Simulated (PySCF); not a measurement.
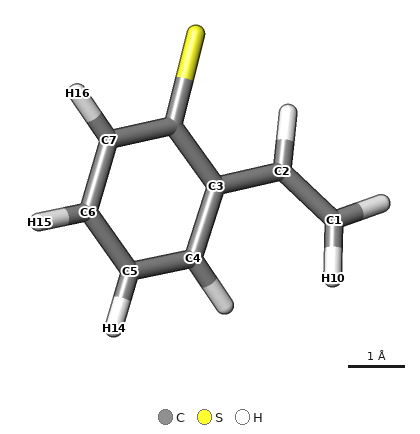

*The structure (stick view, seen at a tilt; atoms are numbered from 1 in the order of the input).*

Bond lengths as drawn: C–C 1.33 to 1.45 Å, C–H 1.08 Å and C–S 1.72 Å.

**C$_{8}$H$_{7}$S: EPR calculation**

The run: EPR calculation of C$_{8}$H$_{7}$S, multiplicity 2. Method and program: UKS B3LYP, pcH-1 on C H S, non-relativistic, mean-field spin-orbit, GIAO (PySCF 2.14.0).

It belongs to a series of runs on one base structure; here: X = H replaced by vinyl.

### Input file
```
{"job": {"kind": "epr", "basis": "pcH-1"}, "charge": 0, "multiplicity": 2}
C      2.714070    -0.642765     0.540478
C      1.877696     0.017259    -0.256464
C      0.431458     0.059430    -0.145589
C     -0.281402    -0.788512     0.701636
C     -1.657949    -0.733810     0.790371
C     -2.372936     0.181650     0.022459
C     -1.703137     1.030633    -0.826108
C     -0.305251     0.984853    -0.928157
S      0.460625     2.078328    -2.008292
H      2.385462    -1.226332     1.383689
H      3.777092    -0.610264     0.376066
H      2.283189     0.608010    -1.068846
H      0.256118    -1.514153     1.292125
H     -2.182532    -1.404350     1.454721
H     -3.449681     0.222862     0.090883
H     -2.240423     1.746105    -1.430384
```

The first line tells a small driver script what to run in PySCF; the rest is the geometry in Å.

Launched with:
```bash
OMP_NUM_THREADS=1 python <driver script> task.json out
```

### Log
```
UKS, coarse grid
  cycle   1  E = -707.18463490  |g| = 2.88e-01
  cycle   2  E = -707.19219530  |g| = 2.79e-01
  cycle   3  E = -707.23020121  |g| = 7.72e-02
  cycle   4  E = -707.23209153  |g| = 4.88e-02
  cycle   5  E = -707.23340454  |g| = 1.11e-02
  cycle   6  E = -707.23348787  |g| = 6.92e-03
  cycle   7  E = -707.23353115  |g| = 2.64e-03
  cycle   8  E = -707.23354094  |g| = 1.85e-03
  cycle   9  E = -707.23354477  |g| = 5.18e-04
UKS, final grid
  cycle   1  E = -707.23354091  |g| = 5.57e-04
  cycle   2  E = -707.23354096  |g| = 9.01e-04
  cycle   3  E = -707.23354143  |g| = 1.81e-04
  cycle   4  E = -707.23354157  |g| = 1.94e-04
  cycle   5  E = -707.23354168  |g| = 6.76e-05
  cycle   6  E = -707.23354170  |g| = 3.62e-05
  cycle   7  E = -707.23354170  |g| = 2.61e-05
E = -707.23354170 Eh   <S^2> = 0.7679 (exact 0.7500)
g shifts (ppm)      1          2          3
  rmc          -203       -203       -203
  gc             -6         45         41
  oz_so          33      10578     141248
  total        -175      10421     141087
hyperfine (MHz)  atom isotope    a_iso     a_fc   dipolar eigenvalues
    0   13C       7.71       7.71     -7.11     -6.87     13.98
    1   13C     -10.89     -10.89     -6.14      2.04      4.10
    2   13C      15.39      15.39    -13.81    -13.09     26.90
    3   13C     -14.94     -14.94    -11.81      5.39      6.42
    4   13C      16.47      16.47    -14.78    -13.43     28.21
    5   13C     -13.84     -13.84    -10.84      4.96      5.89
    6   13C      11.61      11.61    -11.47    -11.10     22.57
    7   13C     -21.95     -21.95     -4.72      1.61      3.11
    8   33S      14.69      14.69    -66.77    -66.40    133.17
    9    1H      -5.74      -5.74     -2.85     -0.73      3.59
   10    1H      -6.09      -6.09     -3.14     -0.57      3.72
   11    1H       3.54       3.54     -3.25     -2.80      6.05
   12    1H       4.55       4.55     -1.82     -0.94      2.77
   13    1H     -11.98     -11.98     -7.24     -0.42      7.66
   14    1H       4.31       4.31     -1.65     -0.58      2.22
   15    1H      -9.92      -9.92     -2.74     -2.19      4.94
```

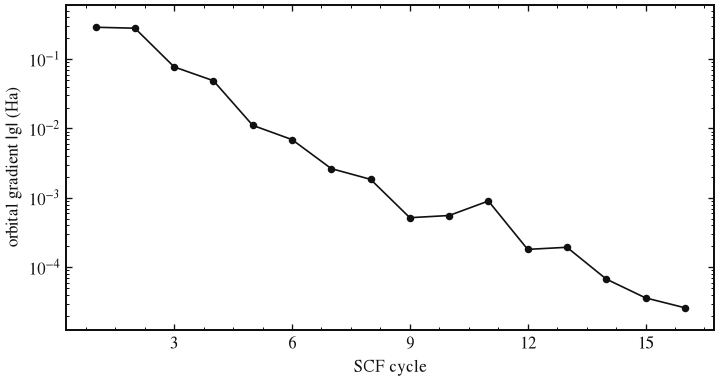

*Convergence of the self-consistent field: orbital gradient |g| against the SCF cycle.*

All cycles printed in the log are drawn one after another.

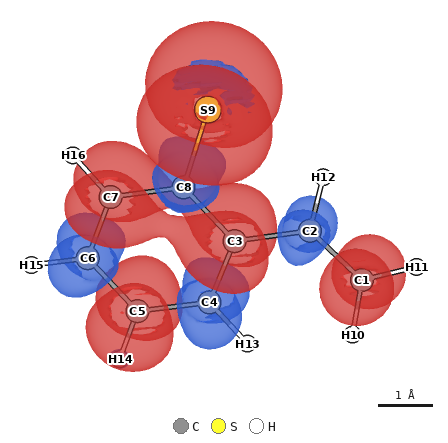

*Isosurfaces of the spin density (α minus β) at +0.008 (red) and −0.008 e/Å³ (blue), seen at a tilt.*

The unpaired spin (1 electron) lies mostly on S9 (about 0.7), C5 (about 0.1), C3 (about 0.1) and C7 (about 0.1), in electrons by Hirshfeld's partition.

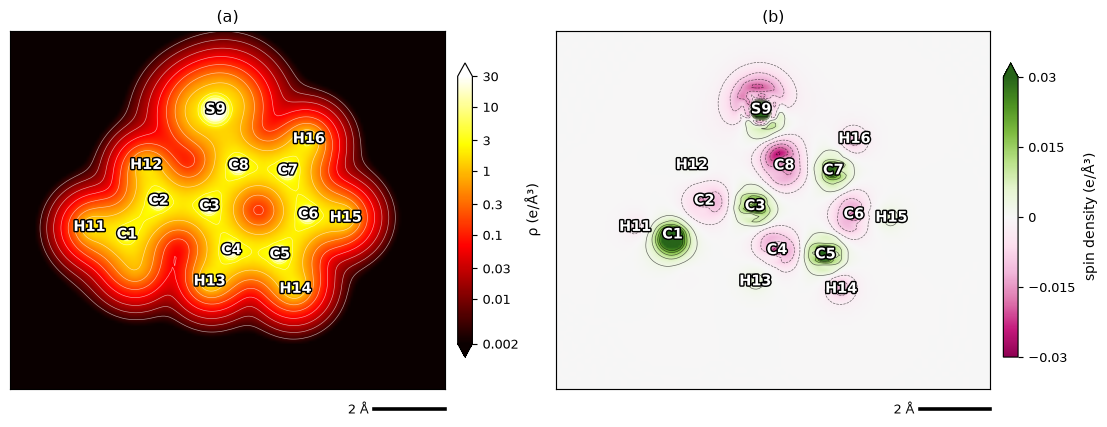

*(a) electron density; (b) spin density on the plane of atoms C5, C6 and H15.*

Atoms in the plane: C, S and H. C–C (1.33 Å): ρ is about 2.3 e/Å³ halfway. C–S (1.72 Å): ρ is about 1.4 e/Å³ halfway. C–C (1.37 Å): ρ is about 2.2 e/Å³ halfway. C–C (1.42 Å): ρ at the midpoint is about 2 e/Å³. The unpaired spin (1 electron) lies mostly on S9 (about 0.7), C5 (about 0.1), C3 (about 0.1) and C7 (about 0.1), in electrons by Hirshfeld's partition.

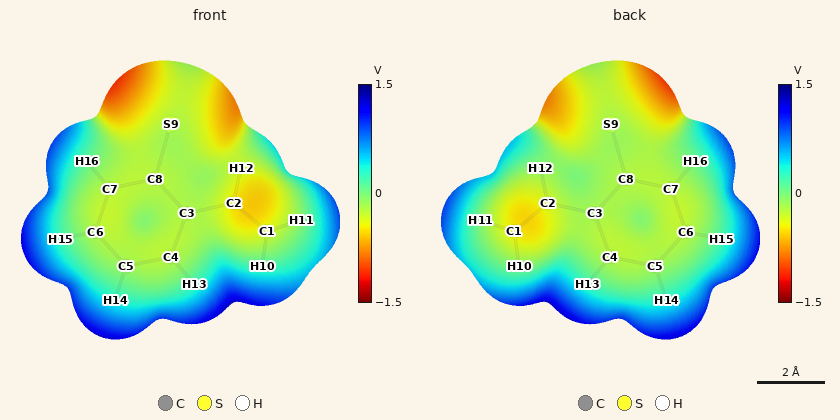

*The molecular electrostatic potential painted on the density surface at 0.002 e/bohr³, seen face on and from behind; the colour scale runs from red (negative) to blue (positive).*

A positive charge is drawn to the negative regions and a negative charge to the positive ones.

### Summary

- outcome: converged
- total energy: −707.233542 hartree
- ⟨S²⟩: 0.768
- isotropic g: 2.0528
- hardware: 1 CPU thread, shared host
- wall time: 1.8 min
- peak memory: 1.1 GiB

### Remarks

Checks after the run noted: orbitally degenerate or nearly so: second-order g, spin-orbit hyperfine and D do not apply.

Hardware: one thread of Arm Neoverse V1. The machine was shared with other jobs.
